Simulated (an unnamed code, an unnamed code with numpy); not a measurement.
## Si (6H polytype, cell built by hand): Seebeck coefficient, 300 K against p-type doping, fitted and tested on a withheld row

This is not the structure that Si takes at ambient pressure and room temperature (diamond type); it is a model or a phase of other conditions.

System: Si (6H polytype, cell built by hand), 12 Si in the cell, space group P6_3/mmc. Cell as run: a = 3.843, b = 3.843, c = 18.906 Å, angles 90.0, 90.0, 120.0°, 12 atoms. From the study “Carriers in Si (6H polytype, cell built by hand)”.

Method: DFT r2SCAN, scalar-relativistic, plane waves, PAW; PAW set soft_1 (unnamed code). Settings shared by all rows: cutoff 500 eV. Semilocal functionals usually give gaps that are too small, and light masses that are too light along with them. The cell was built by hand with ideal stacking and relaxed free-standing, without a substrate.

Boltzmann transport in rigid bands with a constant relaxation time, without phonon drag. Mean of the diagonal.

Computed values, one withheld:

```
p-type doping (cm⁻³)  Seebeck coefficient, 300 K (μV/K)
            1.000e17                              654.4
            1.000e18                              456.3
            3.000e18                                  ?
            1.000e19                              261.3
            3.000e19                              175.0
            1.000e20                               99.8
            3.000e20                               53.0
            1.000e21                               20.1
```

Fit the rows given and predict the Seebeck coefficient, 300 K at p-type doping = 3.000e18 cm⁻³.

**Law.** For a non-degenerate semiconductor the Seebeck coefficient moves by (k/e) ln 10 = 198 μV/K for each decade of carriers, a straight line in log10 n. Only rows with |S| over 200 μV/K (a picked bound, near the onset of degeneracy) and past any maximum of |S| are used. In symbols, S = c0 + c1 log10 n, with Seebeck coefficient, 300 K in μV/K.

**Fit.** Least squares on 3 rows: the means are 18 for log10 n and 457.333 for the value; the sums about the means are Sxx = 2 and Sxy = -393.1. So c1 = Sxy/Sxx = -196.55 and c0 = 457.333 − c1 × 18 = 3995.23.

```
p-type doping (cm⁻³)  log10 n  computed     fit  computed − fit
            1.000e17       17     654.4  653.88            0.52
            1.000e18       18     456.3  457.33           -1.03
            1.000e19       19     261.3  260.78            0.52
```

The slope is -197 μV/K a decade, 99 % of the non-degenerate 198.

**Prediction.** At p-type doping = 3.000e18 cm⁻³, log10 n = 18.477, so the law predicts 363.58 μV/K. The computed value is 362.4 μV/K, 1.18 below the prediction (0.3 % of it). The row lies between fitted rows, so this is an interpolation.

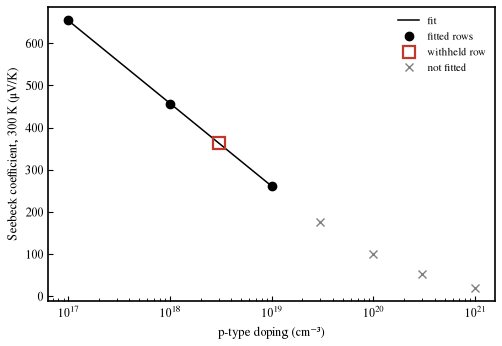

The rows, the fitted law and the withheld row.

Wall times in the study that this comes from, which may hold more runs than are used here (unnamed code, r2SCAN, Si, 12 atoms, cutoff 500 eV), all on 4 threads of Intel Xeon at 2.50GHz (Skylake/Cascade Lake), shared host:

| run | k-mesh | dense mesh | runs | wall time |
| --- | --- | --- | --- | --- |
| SCF | 6×6×1 | – | 1 | 16 s |
| cell relaxation | 9×9×2 | – | 2 | 38 s to 1.7 min each |
| SCF, dense-mesh levels and bands, from a saved state | 9×9×2 | 12×12×2 | 1 | 42 s |
| SCF and states at listed k-points, from a saved state | 9×9×2 | – | 3 | 25 to 77 s each |

Each time is that of one step. Some steps read the files of earlier runs, which need not all be listed here.

[Launcher and loader lines and one remark on files are left out of these logs.]

[Logs are printed without paths, hosts, clocks, repeated set-up lines and the standing remarks that a program may print on its own settings, such as how far it seeks lower states.]

[Hosts, paths, dates, database ids (printed as entryN), source tags and the programs' standing remarks are cut or masked in the printed files.]
